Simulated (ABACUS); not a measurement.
**HfIn$_{4}$SiO$_{6}$: relaxation of cell and atoms (part 1 of 2)**

The run: relaxation of cell and atoms of HfIn$_{4}$SiO$_{6}$ (P1, 12 atoms in the cell). Method and program: Kohn-Sham DFT of a periodic cell, TASK, SG15 ONCV 1.2 PBE (ABACUS 3.10.1).

The structure was built on a prototype by a generator; it need not be a known phase. The run did not end well.

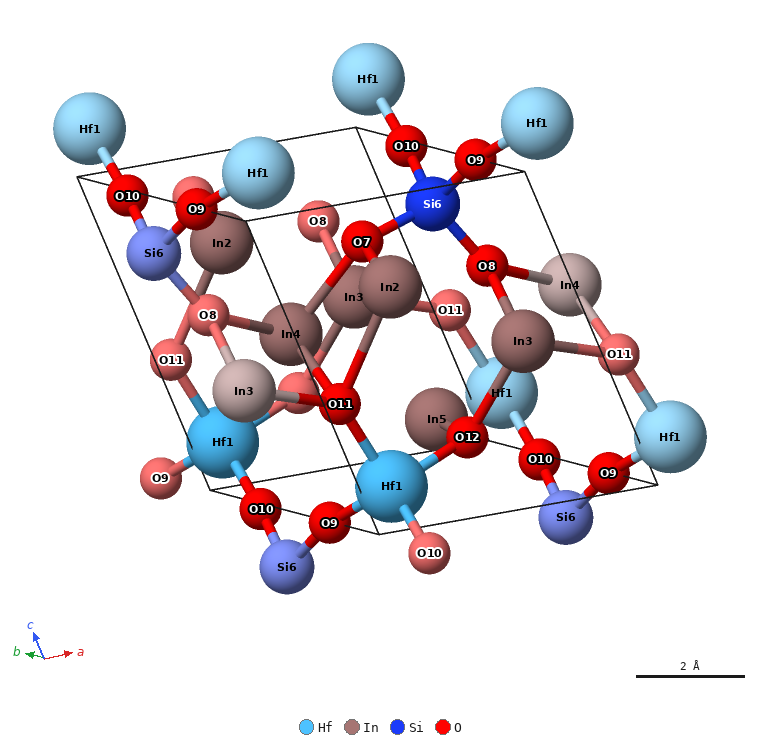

Fig. 1: The structure (ball-and-stick view of the cell of the calculation, seen at an oblique angle; neighbours outside the cell are drawn fainter; atoms are numbered from 1 in the order of the input). An atom can appear more than once, as a periodic image.

**Input file**
```python
"""ABACUS run from a structure file: ASE reads it, the script writes STRU, KPT and INPUT."""
import re
import subprocess
from ase.io import read
from ase.units import Bohr

atoms = read("HfIn4SiO6.xyz")
atoms = atoms[(-atoms.numbers).argsort(kind="stable")]  # ABACUS lists atoms element by element
pseudo = {'Hf': 'Hf_ONCV_PBE-1.2.upf', 'In': 'In_ONCV_PBE-1.2.upf', 'Si': 'Si_ONCV_PBE-1.2.upf', 'O': 'O_ONCV_PBE-1.2.upf'}
orbital = {}
magmoms = None
kmesh = [3, 3, 2]
params = {
    'suffix': 'HfIn4SiO6',
    'calculation': 'cell-relax',
    'basis_type': 'pw',
    'pseudo_dir': './',
    'symmetry': 1,
    'dft_functional': 'MGGA_X_TASK+LDA_C_PW',
    'ecutwfc': 97,
    'pseudo_rcut': 7,
    'nspin': 1,
    'nbands': 71,
    'ks_solver': 'dav',
    'smearing_method': 'fd',
    'smearing_sigma': 0.00367493,
    'scf_thr': 1e-08,
    'scf_nmax': 100,
    'mixing_type': 'broyden',
    'mixing_beta': 0.7,
    'cal_force': 1,
    'cal_stress': 1,
    'mixing_tau': 1,
    'relax_nmax': 60,
    'force_thr_ev': 0.01,
    'relax_method': 'cg',
    'out_stru': 1,
    'stress_thr': 0.5,
    'fixed_axes': 'c',
    'kpar': 4,
}

symbols = atoms.get_chemical_symbols()
elements = list(dict.fromkeys(symbols))
lines = ["ATOMIC_SPECIES"] + [f"{e} {atoms.get_masses()[symbols.index(e)]:.4f} {pseudo[e]}" for e in elements]
if orbital:
    lines += ["", "NUMERICAL_ORBITAL"] + [orbital[e] for e in elements]
lines += ["", "LATTICE_CONSTANT", f"{1 / Bohr:.10f}", "", "LATTICE_VECTORS"]
lines += [" ".join(f"{x:.10f}" for x in v) for v in atoms.cell]
lines += ["", "ATOMIC_POSITIONS", "Direct"]
for e in elements:
    lines += ["", e, "0.0", str(symbols.count(e))]
    for i, p in enumerate(atoms.get_scaled_positions(wrap=False)):
        if symbols[i] == e:
            mag = "" if magmoms is None else " mag " + " ".join(str(x) for x in (magmoms[i] if isinstance(magmoms[i], list) else [magmoms[i]]))
            lines.append(" ".join(f"{x:.10f}" for x in p) + " 1 1 1" + mag)
open("STRU", "w").write("\n".join(lines) + "\n")
open("KPT", "w").write("K_POINTS\n0\nGamma\n%d %d %d 0 0 0\n" % tuple(kmesh))
open("INPUT", "w").write("INPUT_PARAMETERS\n" + "".join(f"{k:<20s}{v}\n" for k, v in params.items()))

done = subprocess.run(['mpirun', '-np', '4', 'abacus'])
if done.returncode:
    raise SystemExit(done.returncode)
log = open("OUT.HfIn4SiO6/running_cell-relax.log").read()
print("final energy (eV):", re.findall(r"FINAL_ETOT_IS (\S+)", log))
```

**File HfIn4SiO6.xyz**
```
12
Lattice="5.6986700000 0.0038100000 0.0155900000 -0.7050600000 6.1081500000 -0.0057500000 -2.7371800000 -1.3955700000 6.6307600000" Properties=species:S:1:pos:R:3 pbc="T T T"
Hf     0.2972474539     -0.0900070371      0.8831096779
In    -0.4860424630      5.0863378830      4.8335384319
In     2.9601013155     -0.6376862607      3.2997075921
In    -0.4663103259      2.2403365956      3.5350442924
In     2.4973948813      2.6605902138      1.3676895594
Si     2.2932677260      1.4988372045      5.6832143571
O      0.7088401324      1.2617352336      5.2639259334
O      3.2588262292      1.4387218647      4.3618700357
O      5.4139384484      1.6003417125      0.0368439448
O      2.4594305589      2.8936636749      6.5395490299
O     -0.6297270435     -0.1525594158      2.6117729684
O      2.1007030080      0.3623843682      1.4524028119
```

**File INPUT**
```
INPUT_PARAMETERS
suffix              HfIn4SiO6
calculation         cell-relax
basis_type          pw
pseudo_dir          ./
symmetry            1
dft_functional      MGGA_X_TASK+LDA_C_PW
ecutwfc             97
pseudo_rcut         7
nspin               1
nbands              71
ks_solver           dav
smearing_method     fd
smearing_sigma      0.00367493
scf_thr             1e-08
scf_nmax            100
mixing_type         broyden
mixing_beta         0.7
cal_force           1
cal_stress          1
mixing_tau          1
relax_nmax          60
force_thr_ev        0.01
relax_method        cg
out_stru            1
stress_thr          0.5
fixed_axes          c
kpar                4
```

**File STRU**
```
ATOMIC_SPECIES
Hf 178.4900 Hf_ONCV_PBE-1.2.upf
In 114.8180 In_ONCV_PBE-1.2.upf
Si 28.0850 Si_ONCV_PBE-1.2.upf
O 15.9990 O_ONCV_PBE-1.2.upf

LATTICE_CONSTANT
1.8897261258

LATTICE_VECTORS
5.6986700000 0.0038100000 0.0155900000
-0.7050600000 6.1081500000 -0.0057500000
-2.7371800000 -1.3955700000 6.6307600000

ATOMIC_POSITIONS
Direct

Hf
0.0
1
0.1179300000 0.0155600000 0.1329200000 1 1 1

In
0.0
4
0.3884200000 0.9990100000 0.7289100000 1 1 1
0.7586500000 0.0084200000 0.4958600000 1 1 1
0.2346100000 0.4884100000 0.5330000000 1 1 1
0.5964900000 0.4821100000 0.2052800000 1 1 1

Si
0.0
1
0.8677800000 0.4402900000 0.8554400000 1 1 1

O
0.0
6
0.5531600000 0.3873800000 0.7929000000 1 1 1
0.9345400000 0.3848300000 0.6559600000 1 1 1
0.9841400000 0.2621800000 0.0034700000 1 1 1
0.9908300000 0.6980600000 0.9845200000 1 1 1
0.0866500000 0.0649300000 0.3937400000 1 1 1
0.4868000000 0.1088300000 0.2179900000 1 1 1
```

**File KPT**
```
K_POINTS
0
Gamma
3 3 2 0 0 0
```

Machine: 4 threads of Intel Xeon @ 2.50GHz (Skylake/Cascade Lake), 96 GiB of memory available, shared host.

Launch command:
```bash
OMP_NUM_THREADS=1 python run_abacus.py > log
```

**The program's output**
```
ABACUS v3.10.1

               Atomic-orbital Based Ab-initio Computation at UStc

 ------------------------------------------------------------------------------------

 READING GENERAL INFORMATION
                           global_out_dir = OUT.HfIn4SiO6/
                           global_in_card = INPUT
                               pseudo_dir = ./
                              orbital_dir =
                                    DSIZE = 4
                                    GSIZE = 1

 READING UNITCELL INFORMATION
                                    ntype = 4
                  lattice constant (Bohr) = 1.88973
              lattice constant (Angstrom) = 1

 READING ATOM TYPE 1
                               atom label = Hf
                      L=0, number of zeta = 1
                      L=1, number of zeta = 1
                      L=2, number of zeta = 1
             number of atom for this type = 1

 READING ATOM TYPE 2
                               atom label = In
                      L=0, number of zeta = 1
                      L=1, number of zeta = 1
                      L=2, number of zeta = 1
             number of atom for this type = 4

 READING ATOM TYPE 3
                               atom label = Si
                      L=0, number of zeta = 1
                      L=1, number of zeta = 1
                      L=2, number of zeta = 1
             number of atom for this type = 1

 READING ATOM TYPE 4
                               atom label = O
                      L=0, number of zeta = 1
                      L=1, number of zeta = 1
                      L=2, number of zeta = 1
             number of atom for this type = 6

                        TOTAL ATOM NUMBER = 12
DIRECT COORDINATES
    atom                   x                   y                   z     mag                  vx                  vy                  vz
taud_Hf1            0.1179300000        0.0155600000        0.1329200000  0.0000        0.0000000000        0.0000000000        0.0000000000
taud_In1            0.3884200000        0.9990100000        0.7289100000  0.0000        0.0000000000        0.0000000000        0.0000000000
taud_In2            0.7586500000        0.0084200000        0.4958600000  0.0000        0.0000000000        0.0000000000        0.0000000000
taud_In3            0.2346100000        0.4884100000        0.5330000000  0.0000        0.0000000000        0.0000000000        0.0000000000
taud_In4            0.5964900000        0.4821100000        0.2052800000  0.0000        0.0000000000        0.0000000000        0.0000000000
taud_Si1            0.8677800000        0.4402900000        0.8554400000  0.0000        0.0000000000        0.0000000000        0.0000000000
taud_O1            0.5531600000        0.3873800000        0.7929000000  0.0000        0.0000000000        0.0000000000        0.0000000000
taud_O2            0.9345400000        0.3848300000        0.6559600000  0.0000        0.0000000000        0.0000000000        0.0000000000
taud_O3            0.9841400000        0.2621800000        0.0034700000  0.0000        0.0000000000        0.0000000000        0.0000000000
taud_O4            0.9908300000        0.6980600000        0.9845200000  0.0000        0.0000000000        0.0000000000        0.0000000000
taud_O5            0.0866500000        0.0649300000        0.3937400000  0.0000        0.0000000000        0.0000000000        0.0000000000
taud_O6            0.4868000000        0.1088300000        0.2179900000  0.0000        0.0000000000        0.0000000000        0.0000000000

                          Volume (Bohr^3) = 1559.23
                             Volume (A^3) = 231.054

 Lattice vectors: (Cartesian coordinate: in unit of a_0)
             +5.69867            +0.00381            +0.01559
             -0.70506            +6.10815            -0.00575
             -2.73718            -1.39557            +6.63076
 Reciprocal vectors: (Cartesian coordinate: in unit of 2 pi/a_0)
            +0.175256          +0.0203019          +0.0766188
         -0.000203503           +0.163725           +0.034375
         -0.000412233        +9.42441e-05           +0.150662
 The esolver type has been set to : ksdft_pw

                PAO radial cut off (Bohr) = 7

 Read in pseudopotential file is Hf_ONCV_PBE-1.2.upf
                     pseudopotential type = NC
          exchange-correlation functional = PBE
                 nonlocal core correction = 0
                        valence electrons = 26
                                     lmax = 3
                           number of zeta = 0
                     number of projectors = 8
                           L of projector = 0
                           L of projector = 0
                           L of projector = 1
                           L of projector = 1
                           L of projector = 2
                           L of projector = 2
                           L of projector = 3
                           L of projector = 3
 XC functional updated to : MGGA_X_TASK+LDA_C_PW
          exchange-correlation functional = MGGA_X_TASK+LDA_C_PW
                PAO radial cut off (Bohr) = 7

 Read in pseudopotential file is In_ONCV_PBE-1.2.upf
                     pseudopotential type = NC
          exchange-correlation functional = PBE
                 nonlocal core correction = 0
                        valence electrons = 13
                                     lmax = 2
                           number of zeta = 0
                     number of projectors = 6
                           L of projector = 0
                           L of projector = 0
                           L of projector = 1
                           L of projector = 1
                           L of projector = 2
                           L of projector = 2
 XC functional updated to : MGGA_X_TASK+LDA_C_PW
          exchange-correlation functional = MGGA_X_TASK+LDA_C_PW
                PAO radial cut off (Bohr) = 7
```

Timing: the ABACUS run behind this (12 atoms in its input, one SCF iteration) was stopped at its time limit after 2.5 min of wall time on 4 MPI ranks of Intel Xeon Platinum 8259CL (Skylake/Cascade Lake). The machine was shared with other jobs, which can slow a run.
